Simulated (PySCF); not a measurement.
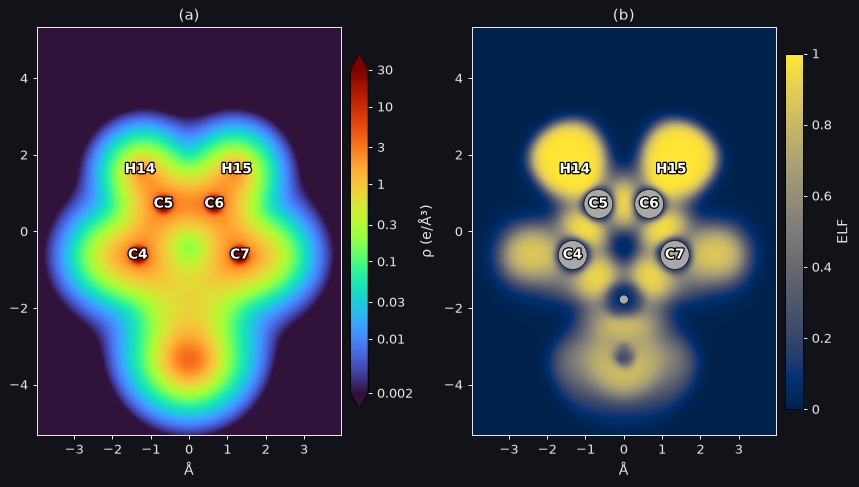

The picture shows: C5H10NP (SMILES CP1(=N)CC=CC1). (a) total electron density; (b) electron localisation function on the plane of atoms C4, C5 and C6. Grey discs cover the atomic cores in the ELF map.

Geometry: GFN2-xTB.

These are results of PBE0/pcSseg-1, SCF density, gas phase, non-relativistic (PySCF), not measurements.

```yaml
atoms:
  - { symbol: C, position_ang: [1.6600, -0.5719, 0.8159] }
  - { symbol: P, position_ang: [0.7305, 0.2590, -0.5018] }
  - { symbol: N, position_ang: [1.7720, 0.8058, -1.5193] }
  - { symbol: C, position_ang: [-0.6186, -0.9556, -0.9483] }
  - { symbol: C, position_ang: [-1.6382, -0.7555, 0.1231] }
  - { symbol: C, position_ang: [-1.5776, 0.3842, 0.7965] }
  - { symbol: C, position_ang: [-0.4971, 1.3371, 0.4061] }
  - { symbol: H, position_ang: [2.3357, 0.1570, 1.2586] }
  - { symbol: H, position_ang: [2.2498, -1.3640, 0.3590] }
  - { symbol: H, position_ang: [0.9910, -0.9805, 1.5703] }
  - { symbol: H, position_ang: [1.3866, 1.2982, -2.3133] }
  - { symbol: H, position_ang: [-1.0153, -0.6904, -1.9345] }
  - { symbol: H, position_ang: [-0.2473, -1.9811, -1.0055] }
  - { symbol: H, position_ang: [-2.3710, -1.5239, 0.3158] }
  - { symbol: H, position_ang: [-2.2562, 0.6411, 1.5951] }
  - { symbol: H, position_ang: [-0.8668, 2.1025, -0.2853] }
  - { symbol: H, position_ang: [-0.0445, 1.8499, 1.2576] }
```

What do the fields say about this system?

The plane passes through C and H nuclei.
C–C (1.33 Å): ρ at the midpoint is about 2.3 e/Å³; the ELF peaks at about 0.90 between the atoms (a short, multiple covalent bond).
C–C (1.49 Å): the density is about 1.7 e/Å³ at the midpoint; the ELF peaks at about 0.95 between the atoms; a covalent bond.
C–H (1.08 Å): ρ at the midpoint is about 2 e/Å³; the ELF climbs to about 1 towards the hydrogen, as it does in any bond to H (a covalent bond by its length).

The PBE0/pcSseg-1 NMR shielding run behind this (17 atoms in its input) took 30 s on one thread of Arm Neoverse V1, with a peak memory of 0.8 GiB. The host was shared with other jobs.
